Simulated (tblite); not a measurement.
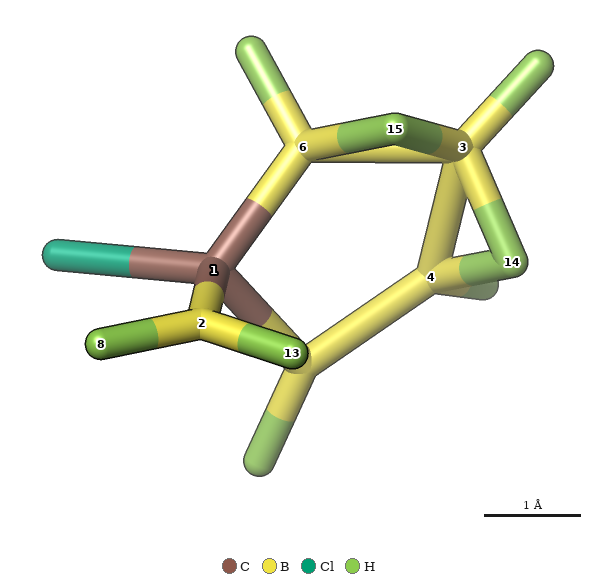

The structure as given in the input (stick view, seen at a tilt; atoms are numbered from 1 in the order of the input). Bond lengths as drawn: B–B 1.67 to 1.69 Å, B–C 1.54 to 1.62 Å, B–H 1.17 to 1.44 Å and C–Cl 1.83 Å.

Saddle-point search, with input and output: CH8B5Cl

System: CH8B5Cl (nido-2-CB5H9 (Cl for H, site c on C)).
Method: GFN2-xTB saddle search (eigenvector following) and harmonic vibrations, gas phase (tblite 0.8.0).

The input
```
{"job": {"xc": "GFN2-xTB", "basis": "xTB", "kind": "saddle"}, "charge": 0, "multiplicity": 1}
C     -0.636634    -0.844709     0.426465
B     -2.074165    -0.311145     0.511292
B      0.954520     0.877660    -1.298689
B      1.389427     0.774417     0.332294
B      0.268984     0.070141     1.367449
B      0.305472    -0.599518    -0.869352
Cl    -0.539892    -2.589953     0.970117
H     -2.955431    -1.011373     0.826302
H      1.603650     1.203527    -2.217407
H      2.522185     0.946682     0.596470
H      0.254419    -0.106400     2.527818
H      0.567828    -1.530171    -1.531425
H     -2.295610     0.825974     0.356378
H      0.849114     1.785204    -0.366404
H     -0.213868     0.509664    -1.631309
```

The first line tells a small driver script what to run in tblite; the rest is the geometry in Å.

Hardware: 1 CPU thread, shared host.

Launched with:
```bash
OMP_NUM_THREADS=1 python <driver script> task.json out
```

What the program printed
```
step      E/eV     max force
  0    -458.29649   0.5152
  1    -458.32517   0.2626
  2    -458.36599   0.2595
  3    -458.38481   0.2498
  4    -458.40591   0.2704
  5    -458.43414   0.2775
  6    -458.42615   0.2056
  7    -458.40501   0.1831
  8    -458.37904   0.1696
  9    -458.35668   0.2063
 10    -458.34443   0.3167
 11    -458.34134   0.1609
 12    -458.34085   0.1595
 13    -458.35123   0.1843
 14    -458.36412   0.1430
 15    -458.37722   0.1784
 16    -458.41290   0.2127
 17    -458.44594   0.1968
 18    -458.45377   0.2434
 19    -458.45583   0.2533
 20    -458.46675   0.2737
 21    -458.47802   0.0943
 22    -458.47873   0.0341
 23    -458.47892   0.0242
 24    -458.47903   0.0075
 25    -458.47905   0.0081
 26    -458.47906   0.0000
lowest wavenumbers (cm-1): -147.2 120.9 142.0 178.7 196.9 254.6
```

Trajectory as extended XYZ (Å, eV, eV/Å), 7 of the 12 frames kept, from step=0 to step=26
```
15
Properties=species:S:1:pos:R:3:forces:R:3 step=0 energy=-458.29649
C    -0.6366   -0.8447    0.4265    0.0040   0.0060   0.0010
B    -2.0742   -0.3111    0.5113   -0.0090  -0.0050   0.0060
B     0.9545    0.8777   -1.2987   -0.0200   0.0040  -0.0120
B     1.3894    0.7744    0.3323   -0.4950   0.0010   0.0210
B     0.2690    0.0701    1.3674    0.4550  -0.1520   0.1880
B     0.3055   -0.5995   -0.8694    0.0110  -0.0080  -0.0080
Cl   -0.5399   -2.5900    0.9701   -0.0040   0.0040   0.0040
H    -2.9554   -1.0114    0.8263   -0.0230  -0.0030   0.0080
H     1.6037    1.2035   -2.2174    0.0010   0.0030   0.0040
H     2.5222    0.9467    0.5965   -0.0050  -0.0110  -0.0140
H     0.2544   -0.1064    2.5278    0.0110   0.0110  -0.0070
H     0.5678   -1.5302   -1.5314    0.0150   0.0130   0.0030
H    -2.2956    0.8260    0.3564    0.0460   0.1250  -0.1980
H     0.8491    1.7852   -0.3664    0.0030   0.0030  -0.0060
H    -0.2139    0.5097   -1.6313    0.0110   0.0080   0.0120
15
Properties=species:S:1:pos:R:3:forces:R:3 step=4 energy=-458.40591
C    -0.5696   -0.8690    0.4831    0.1000  -0.0700   0.0610
B    -2.0259   -0.3576    0.4811   -0.0260   0.1110  -0.0170
B     0.8410    0.8864   -1.3400    0.0480   0.0700  -0.1120
B     1.3212    0.7547    0.3435   -0.0170   0.0490   0.0660
B     0.2773    0.0972    1.4437    0.0400  -0.0140   0.0430
B     0.3424   -0.6235   -0.8038   -0.0040  -0.1580  -0.0150
Cl   -0.4606   -2.6033    1.0520   -0.0670  -0.0550   0.0200
H    -2.8848   -1.0470    0.8880    0.0720   0.0990  -0.0680
H     1.6354    1.1592   -2.1691   -0.0980  -0.0620   0.0840
H     2.4935    0.7275    0.5236   -0.1700  -0.0230  -0.0570
H     0.2059   -0.0098    2.6072    0.0260  -0.0230   0.0040
H     0.4743   -1.4980   -1.5743    0.0750  -0.0330   0.0910
H    -2.2868    0.7299    0.1127    0.1200  -0.1310   0.0140
H     0.9291    1.7766   -0.3136   -0.0450  -0.0010  -0.0080
H    -0.2925    0.8766   -1.7342   -0.0530   0.2430  -0.1060
15
Properties=species:S:1:pos:R:3:forces:R:3 step=9 energy=-458.35668
C    -0.5763   -0.8155    0.4549   -0.0050  -0.0630   0.0530
B    -2.0902   -0.4945    0.5107    0.0270   0.0300  -0.0140
B     0.8835    0.9224   -1.3566   -0.1310   0.0220  -0.0520
B     1.3619    0.6816    0.3645   -0.0240   0.0210   0.0130
B     0.2247    0.1841    1.4411   -0.0080  -0.0510   0.0650
B     0.2631   -0.5844   -0.8811    0.0240  -0.0270   0.0250
Cl   -0.2027   -2.4853    1.1357   -0.0520   0.0390  -0.0170
H    -2.8113   -1.1635    1.1565    0.1040   0.1040  -0.1390
H     1.7436    1.0902   -2.1442   -0.0450  -0.0380   0.0110
H     2.5058    0.4071    0.5024   -0.1600  -0.0240  -0.0360
H    -0.0105    0.2170    2.5881    0.0140   0.0060  -0.0390
H     0.2609   -1.4266   -1.6980    0.0760  -0.0260   0.0550
H    -2.5242    0.4319   -0.0723    0.1580  -0.0740   0.1100
H     1.1614    1.7478   -0.2654   -0.0260  -0.0230  -0.0090
H    -0.1896    1.2876   -1.7365    0.0480   0.1050  -0.0250
15
Properties=species:S:1:pos:R:3:forces:R:3 step=14 energy=-458.36412
C    -0.5978   -0.7750    0.4170    0.0440  -0.0330  -0.0480
B    -2.1027   -0.5422    0.4685    0.0030   0.0280  -0.0020
B     0.8048    0.9787   -1.3647   -0.0900  -0.0070  -0.0560
B     1.3813    0.5545    0.3676    0.0840  -0.0210   0.0370
B     0.2254    0.1382    1.4562    0.0100  -0.0610   0.1290
B     0.2380   -0.5721   -0.9186   -0.0230  -0.0630  -0.1240
Cl    0.0415   -2.2246    1.3494    0.0090   0.0590  -0.0120
H    -2.8084   -1.2098    1.1167   -0.0110  -0.0160   0.0200
H     1.6654    1.1188   -2.1571    0.0030   0.0040   0.0010
H     2.4696    0.0924    0.3562   -0.1130   0.0330  -0.0140
H    -0.1557    0.3305    2.5467    0.0010   0.0170  -0.0530
H     0.3104   -1.4801   -1.6681    0.0200   0.0970   0.0930
H    -2.5306    0.3618   -0.1372   -0.0100   0.0210  -0.0120
H     1.2494    1.6538   -0.1907   -0.0020  -0.0070   0.0000
H    -0.1905    1.5751   -1.6419    0.0760  -0.0510   0.0400
15
Properties=species:S:1:pos:R:3:forces:R:3 step=16 energy=-458.41290
C    -0.4944   -0.7934    0.3959    0.0680   0.0980  -0.0330
B    -1.9941   -0.4850    0.4602    0.0310   0.0050   0.0000
B     0.6926    0.9551   -1.4567   -0.0740   0.1090  -0.1670
B     1.3209    0.5561    0.4364    0.0400  -0.1270   0.0720
B     0.2062    0.1258    1.5244   -0.0300  -0.0230   0.0620
B     0.2408   -0.5909   -0.9896   -0.0420  -0.1130  -0.0130
Cl    0.0667   -2.2299    1.3784    0.0330   0.0370   0.0050
H    -2.7091   -1.1514    1.1045    0.0310   0.0160  -0.0260
H     1.6187    1.1266   -2.1699   -0.0660  -0.0120   0.0290
H     2.3559    0.0042    0.3281   -0.0790  -0.0020  -0.0040
H    -0.2540    0.3102    2.5801   -0.0270  -0.0040  -0.0070
H     0.3930   -1.5588   -1.6419    0.0290   0.0270   0.0350
H    -2.4136    0.4317   -0.1307    0.0430   0.0100   0.0020
H     1.1828    1.6076   -0.1460   -0.0170   0.0090   0.0180
H    -0.2123    1.6922   -1.6732    0.0600  -0.0310   0.0270
15
Properties=species:S:1:pos:R:3:forces:R:3 step=21 energy=-458.47802
C    -0.3578   -0.8463    0.4627   -0.0140   0.0070   0.0250
B    -1.8349   -0.3772    0.4441   -0.0330   0.0070  -0.0030
B     0.5713    0.8901   -1.5404    0.0130   0.0250   0.0390
B     1.2413    0.6215    0.4845    0.0110   0.0100  -0.0350
B     0.1737    0.2001    1.5844   -0.0020  -0.0390   0.0020
B     0.2676   -0.6462   -0.9717    0.0100  -0.0150   0.0120
Cl   -0.0815   -2.4676    1.2457   -0.0160   0.0280  -0.0130
H    -2.6661   -1.0834    0.8728    0.0560   0.0580  -0.0490
H     1.5012    1.0907   -2.2357   -0.0120  -0.0050  -0.0020
H     2.3151    0.1461    0.4398   -0.0480   0.0250  -0.0020
H    -0.2180    0.2180    2.6807    0.0080   0.0020  -0.0120
H     0.4932   -1.6418   -1.5552   -0.0030   0.0180   0.0060
H    -2.1146    0.6741    0.0134    0.0230  -0.0670   0.0510
H     1.0462    1.5987   -0.1962   -0.0060  -0.0250  -0.0100
H    -0.3368    1.6231   -1.7289    0.0120  -0.0260  -0.0080
15
Properties=species:S:1:pos:R:3:forces:R:3 step=26 energy=-458.47906
C    -0.3368   -0.8338    0.4630    0.0000   0.0000   0.0000
B    -1.8120   -0.3634    0.4361    0.0000   0.0000   0.0000
B     0.5510    0.8867   -1.5537    0.0000   0.0000   0.0000
B     1.2309    0.5956    0.4929    0.0000   0.0000   0.0000
B     0.1713    0.2003    1.6048    0.0000   0.0000   0.0000
B     0.2682   -0.6474   -0.9816    0.0000   0.0000   0.0000
Cl   -0.0567   -2.4468    1.2574    0.0000   0.0000   0.0000
H    -2.6505   -1.0816    0.8182    0.0000   0.0000   0.0000
H     1.4828    1.0970   -2.2434    0.0000   0.0000   0.0000
H     2.3017    0.1215    0.4331    0.0000   0.0000   0.0000
H    -0.2427    0.2259    2.6913    0.0000   0.0000   0.0000
H     0.5053   -1.6506   -1.5458    0.0000   0.0000   0.0000
H    -2.0815    0.7035    0.0485    0.0000   0.0000   0.0000
H     1.0216    1.5669   -0.1907    0.0000   0.0000   0.0000
H    -0.3529    1.6261   -1.7301    0.0000   0.0000   0.0000
```

Summary

- outcome: converged
- total energy: −458.4791 eV
- point group: C1
- wall time: 5.5 s
- peak memory: 0.19 GiB

Hardware used: one thread of Arm Neoverse V1. The machine was shared with other jobs.
